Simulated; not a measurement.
# Ge7Si: single-point calculation

Ge7Si (P-43m, 8 atoms in the cell), computed with DFT PBEsol, scalar-relativistic, plane waves, PAW, no spin polarisation.

The structure was built on a prototype by a generator; it need not be a known phase. Figures and captions count atoms from 1; the log counts them from 0 in places.

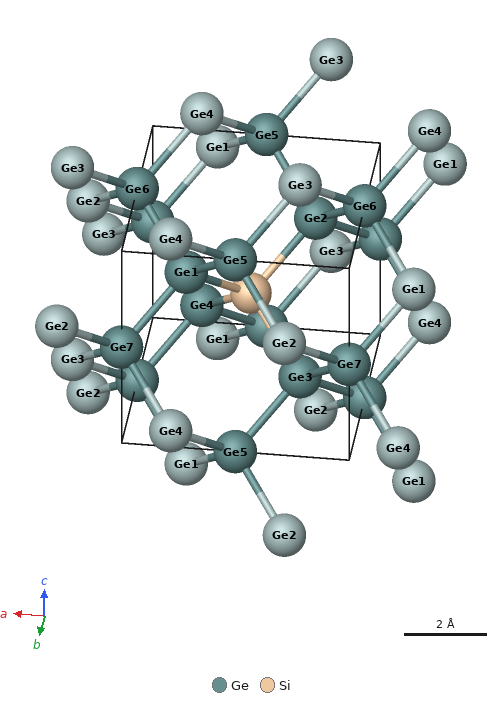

Fig. 1: The structure as given in the input (ball-and-stick view of the cell of the calculation, seen at an oblique angle; neighbours outside the cell are drawn fainter; atoms are numbered from 1 in the order of the input). Near neighbours in the crystal (not all of them lie inside the picture): Ge has 3 Ge at 2.44 Å and 1 Si at 2.44 Å; Ge has 4 Ge at 2.44 Å; Si has 4 Ge at 2.44 Å.

Key numbers

| quantity | value |
| --- | --- |
| outcome | converged |
| space group (tolerance 0.01 Å) | P-43m (215) |
| electrons treated | 102 |
| free energy | −30395.8495 eV |
| Fermi energy | 8.289 eV |
| gap on the k-point mesh | 0.18 eV |
| pressure | 0.38 GPa |
| largest force (length of the vector) | 0.411 eV/Å |
| hardware | 2 threads of Intel Xeon @ 2.50GHz (Skylake/Cascade Lake), 64 GiB of memory available, shared host |
| wall time | 6.5 s (CPU time 13 s) |
| peak memory | 0.49 GiB |

The input
```yaml
crystal:
  lattice:
    - [5.6289825, 0.0, 0.0]
    - [0.0, -5.6289825, 0.0]
    - [0.0, 0.0, -5.6289825]
  atoms:
    - { symbol: Ge, position: [0.75, 0.75, 0.75] }
    - { symbol: Ge, position: [0.25, 0.25, 0.75] }
    - { symbol: Ge, position: [0.25, 0.75, 0.25] }
    - { symbol: Ge, position: [0.75, 0.25, 0.25] }
    - { symbol: Ge, position: [0.5, 0.0, 0.0] }
    - { symbol: Ge, position: [0.0, 0.5, 0.0] }
    - { symbol: Ge, position: [0.0, 0.0, 0.5] }
    - { symbol: Si, position: [0.5, 0.5, 0.5] }
basis:
  ecutwfc: 420
kpoints:
  mp_grid: { grid: [4, 4, 4] }
hamiltonian:
  xc: pbesol
scf:
  occupations: { method: gaussian, width: 0.1 }
output:
  forces: true
  stress: true
  eigenvalues: true
```

Launched with:
```bash
dft run input.yaml --threads 2 --pin off --max-ram 5120MiB --backend cpu --events-out ev --progress --plain --runs-dir out
```

The program's output
```
Engine: dft, x86_64-unknown-linux-gnu
Pseudopotentials: kind: paw
Pseudopotential: Ge, paw, valence charge 14, recommended cutoff 420 eV (normal), Ge.paw
Pseudopotential: Si, paw, valence charge 4, recommended cutoff 420 eV (normal), Si.paw
Functional definition: PBEsol
  exchange = pbesol_x
  correlation = pbesol_c
Crystal: 8 atoms, lattice volume = 178.357 Å³
Basis set: ecut = 420 eV, 3431 PW (Γ), exchange–correlation on 80×80×80 points (8 copies of the dense FFT grid, shifted against one another)
Bands: 62, of which v1, the nominal top of the filled ones, is band 51 counted from 1 (50 counted from 0)
Symmetry: 24 space group operations
Space group: P-43m (ITA 215), of the structure as read, at distance tolerance 5.6e-5 Å
k-points: 10 of 64 (time reversal used)
Non-local potential: Ge, projectors of the file, l = 0: 2, l = 1: 2, l = 2: 3, l = 3: 1
Non-local potential: Si, projectors of the file, l = 0: 2, l = 1: 2, l = 2: 2
PAW form: soft (Blöchl's): semilocal exchange-correlation on the pseudo side does not see the compensation charge
PAW frozen core: Ge, regenerated for the run's functional, and the local potential with it (the file was generated under x = pbe(κ = 0.804, μ = 0.2195149727645171), c = pbe(β = 0.06672455060314922))
PAW frozen core: Si, regenerated for the run's functional, and the local potential with it (the file was generated under x = pbe(κ = 0.804, μ = 0.2195149727645171), c = pbe(β = 0.06672455060314922))
PAW one-centre angular grid: Ge, 590 points (default); XC on 64 Gauss nodes
PAW one-centre angular grid: Si, 110 points (default); XC on 64 Gauss nodes
Initial density: superposition of atomic densities (neutral atoms: chi_scale 0, normalization atom), corrected by the library's trained network
Initial wavefunctions: pseudopotential atomic-orbital guess
Functional: x = pbesol(κ = 0.804, μ = 0.12345679012345678), c = pbesol(β = 0.046)
SCF iter   1: F=—  HF=-30395.855976 eV  |F-HF|=—  |Δ(HF+E_count)|=         —  Δρ=2.35e-3  dr2=1.33e-2  ethr=1.77e-3  ⟨swp⟩=6.6  Hψ=2272  notcnv=0  defer=1
preconditioner: auto → Resta (q_TF=auto, 2.486 Å⁻¹)  ε∞=2.7  [insulator: Δε(μ)=0.179 eV  Ē_g=21.760 eV  σ=0.100 eV  W_gap=0.79  n_scr=32 (ndim 8)  ℏωp=28.1 eV  f_vac=0.052  D(μ)=0.48/eV (n_scr^D=0)  ε∞_Penn≈2.7]
SCF iter   2: F=—  HF=-30395.849522 eV  |F-HF|=—  |Δ(HF+E_count)|=   6.45e-3  Δρ=1.45e-3  dr2=4.53e-3  ethr=1.31e-5  ⟨swp⟩=2.0  Hψ=883  notcnv=0  defer=2
SCF iter   3: F=—  HF=-30395.849751 eV  |F-HF|=—  |Δ(HF+E_count)|=   2.29e-4  Δρ=5.73e-4  dr2=4.39e-4  ethr=4.45e-6  ⟨swp⟩=2.0  Hψ=1087  notcnv=0  defer=2
SCF iter   4: F=—  HF=-30395.849386 eV  |F-HF|=—  |Δ(HF+E_count)|=   3.65e-4  Δρ=1.49e-4  dr2=6.34e-5  ethr=4.31e-7  ⟨swp⟩=2.0  Hψ=1087  notcnv=0  defer=1
automatic band count: iteration 4 solves 61 bands in place of 62: the levels show a gap, and the empty bands left out lie too high to hold charge; the band table lists the bands solved (type scf.n_extra_bands for more)
SCF iter   5: F=—  HF=-30395.849511 eV  |F-HF|=—  |Δ(HF+E_count)|=   1.25e-4  Δρ=6.19e-5  dr2=6.08e-6  ethr=6.22e-8  ⟨swp⟩=2.0  Hψ=737  notcnv=0  defer=1
SCF iter   6: F=—  HF=-30395.849519 eV  |F-HF|=—  |Δ(HF+E_count)|=   8.52e-6  Δρ=1.20e-5  dr2=1.95e-7  ethr=5.96e-9  ⟨swp⟩=2.0  Hψ=740  notcnv=0  defer=1
SCF iter   7: F=-30395.849519 eV  HF=-30395.849519 eV  |F-HF|=6.52e-8  |Δ(HF+E_count)|=   2.10e-7  Δρ=4.30e-6  dr2=2.86e-8  ethr=9.80e-11  ⟨swp⟩=7.7  Hψ=2510  notcnv=0
SCF 1 converged in 7 iterations: F = -30395.849519 eV  dr2 = 2.86e-8
  greatest PAW one-centre occupation: 0.998 electrons in one spin orbital (limit 2), on the Ge atom at site 6 (counted from 0), in its partial waves of l = 2
```

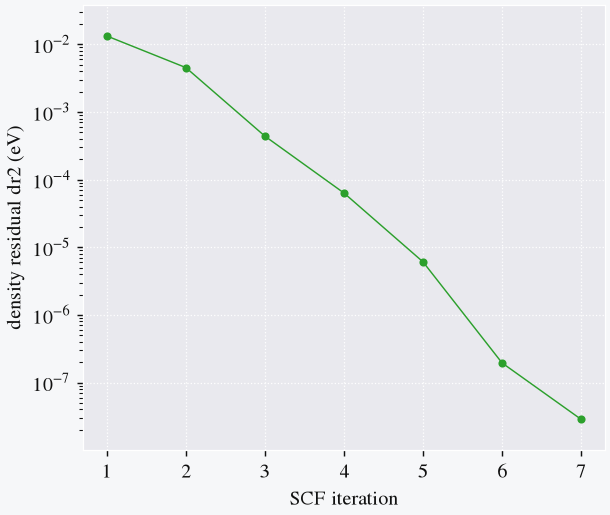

Fig. 2: Convergence of the self-consistent field: density residual dr2 against the SCF iteration. The residual falls at every step.

```
SCF converged after 7 iterations
Free energy (F): -30395.849519 eV
Harris-Foulkes:  -30395.849519 eV  (|F-HF|=6.52e-8)
Internal energy: -30395.847254 eV  (E = F + TS)
E sigma→0 (E₀):  -30395.848386 eV
Entropy (-TS):   -0.002266 eV (-0.283 meV/atom)
Fermi energy:    8.289116 eV
--- Per-component energies (eV) ---
  E_band       = -1065.629322
  E_kinetic    = 821.576377
  E_local      = -17885.342286  (includes V_loc(G=0)·N_el)
  E_nonlocal   = 2968.356408
  E_hartree    = 7864.108627
  E_xc         = -579.641955
  E_vxc        = -500.254535  (∫ρ·V_xc dr)
  E_paw        = -14354.066651  (= ΣΔE_a)
  E_vpaw       = -2198.196818  (= ΣTr[D̂ρ^β])
  E_aug_tail   = 0.002328  (compensation charges beyond the density's cutoff)
  E_ewald      = -9237.297214
  E_core_change = 6.457114  (= ΣΔE_core)
  E_smearing   = -0.002266  (= −TS)
  E_closure    = 0.000000  (closes the sum)
  Σ components = -30395.849519   (vs F -30395.849519, Δ=0.00e0)
--- Forces (eV/Å), atoms counted from 1 ---
  atom   1  Ge    -0.23739876     0.23739876     0.23739876
  atom   2  Ge     0.23739876    -0.23739876     0.23739876
  atom   3  Ge     0.23739876     0.23739876    -0.23739876
  atom   4  Ge    -0.23739876    -0.23739876    -0.23739876
  atom   5  Ge    -0.00000000    -0.00000000     0.00000000
  atom   6  Ge    -0.00000000    -0.00000000     0.00000000
  atom   7  Ge    -0.00000000    -0.00000000     0.00000000
  atom   8  Si    -0.00000000     0.00000000    -0.00000000
  max |Σ_I F_I| component: 1.85e-16 eV/Å
--- Stress (GPa, compression-positive) ---
        0.376783      -0.000000      -0.000000
       -0.000000       0.376783      -0.000000
       -0.000000      -0.000000       0.376783
  P = ⅓ Tr σ = 0.3768 GPa (3.768 kbar)
--- Band table (eV; the first three rows and the last of 10) ---
  k-point 0: bands = ["-16.5966", "-16.5966", "-16.5966", "-16.5765", "-16.5765", "-16.5765", "-16.5311", "-16.5311", "-16.5311", "-16.5185", "-16.5185", "-16.5002", "-16.4723", "-16.4723", "-16.4215", "-16.3934", "-16.3934", "-16.3934", "-16.3803", "-16.3803", "-16.3803", "-16.3655", "-16.3655", "-16.3372", "-16.3177", "-16.3177", "-16.3177", "-16.2982", "-16.2982", "-16.2747", "-16.2747", "-16.2747", "-16.2444", "-16.2444", "-16.2444", "-4.5261", "-0.6960", "-0.6960", "-0.6799", "-0.6799", "-0.6799", "0.0030", "5.1239", "5.1239", "5.1239", "5.1382", "5.1382", "5.1382", "8.1970", "8.1970", "8.1970", "8.5310", "8.8118", "8.8118", "8.8241", "8.8241", "8.8241", "9.1268", "10.7215", "10.7215", "10.7215"]
  k-point 1: bands = ["-16.6015", "-16.5995", "-16.5995", "-16.5843", "-16.5789", "-16.5789", "-16.5440", "-16.5228", "-16.5228", "-16.5084", "-16.5055", "-16.4875", "-16.4705", "-16.4486", "-16.4367", "-16.3958", "-16.3917", "-16.3917", "-16.3902", "-16.3818", "-16.3818", "-16.3811", "-16.3539", "-16.3528", "-16.3241", "-16.3241", "-16.3127", "-16.3067", "-16.2977", "-16.2726", "-16.2726", "-16.2631", "-16.2434", "-16.2434", "-16.2414", "-4.2710", "-2.2641", "-0.6437", "-0.6312", "-0.6312", "-0.1783", "1.4578", "4.6298", "4.6443", "4.6448", "4.6448", "5.3953", "5.3953", "5.9755", "7.3240", "7.3240", "8.6878", "9.6687", "10.0318", "10.0318", "10.0556", "10.0576", "10.1917", "10.6551", "11.9177", "11.9177"]
  k-point 2: bands = ["-16.6056", "-16.6024", "-16.6024", "-16.5902", "-16.5803", "-16.5803", "-16.5524", "-16.5153", "-16.5153", "-16.5054", "-16.4882", "-16.4649", "-16.4595", "-16.4578", "-16.4373", "-16.3983", "-16.3952", "-16.3890", "-16.3888", "-16.3888", "-16.3849", "-16.3849", "-16.3800", "-16.3435", "-16.3295", "-16.3295", "-16.3168", "-16.3144", "-16.2886", "-16.2714", "-16.2714", "-16.2566", "-16.2422", "-16.2422", "-16.2389", "-3.6102", "-3.3962", "-0.5883", "-0.5799", "-0.5799", "-0.1066", "3.5195", "3.7774", "4.2398", "4.2655", "4.2696", "4.2696", "6.1424", "6.1424", "6.1861", "6.1861", "9.0812", "9.2162", "10.9522", "10.9525", "12.4448", "12.4448", "12.6382", "12.6772", "12.7479", "12.7869"]
  k-point 9: bands = ["-16.5862", "-16.5862", "-16.5862", "-16.5852", "-16.5852", "-16.5599", "-16.5599", "-16.5599", "-16.5387", "-16.4845", "-16.4845", "-16.4845", "-16.4813", "-16.4813", "-16.4813", "-16.3971", "-16.3971", "-16.3971", "-16.3861", "-16.3861", "-16.3350", "-16.3350", "-16.3350", "-16.3336", "-16.3336", "-16.3336", "-16.3148", "-16.2947", "-16.2947", "-16.2947", "-16.2637", "-16.2637", "-16.2573", "-16.2573", "-16.2573", "-2.5099", "-2.5099", "-2.5099", "-2.0278", "0.5898", "0.5898", "0.5898", "0.8845", "6.7673", "6.7673", "6.7673", "6.8232", "6.8232", "6.8479", "6.8479", "6.8479", "8.3813", "8.3813", "8.3813", "8.8125", "11.7314", "11.7314", "11.7849", "11.7849", "11.7849", "11.9872"]
```

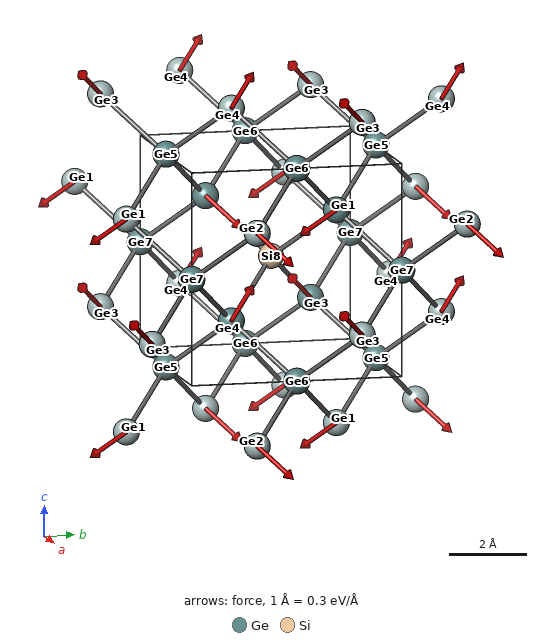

Fig. 3: Forces on the atoms as red arrows (ball-and-stick view of the cell of the calculation, seen slightly off an axis; neighbours outside the cell are drawn fainter; atoms are numbered from 1 in the order of the input). The largest act on Ge1, Ge2, Ge3, Ge4 (0.41 eV/Å). The geometry is not a stationary point of this energy.

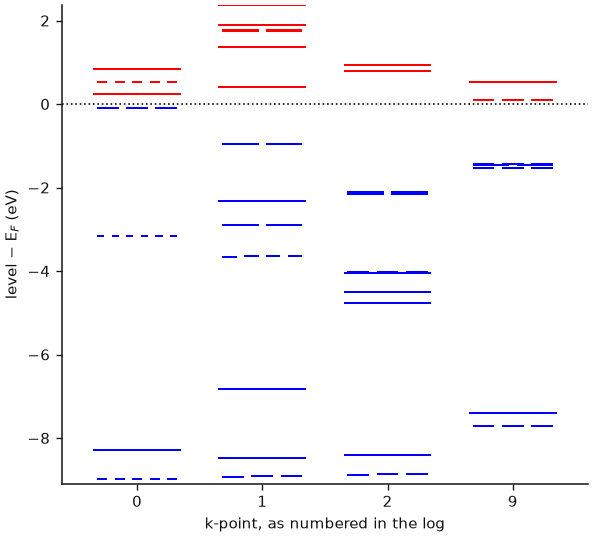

Fig. 4: Kohn–Sham levels near the Fermi level (dotted) at the few k-points that the log prints; levels within 0.02 eV of each other stand side by side. Among these points the highest filled and lowest empty levels are 0.18 eV apart, which is the gap on the mesh.
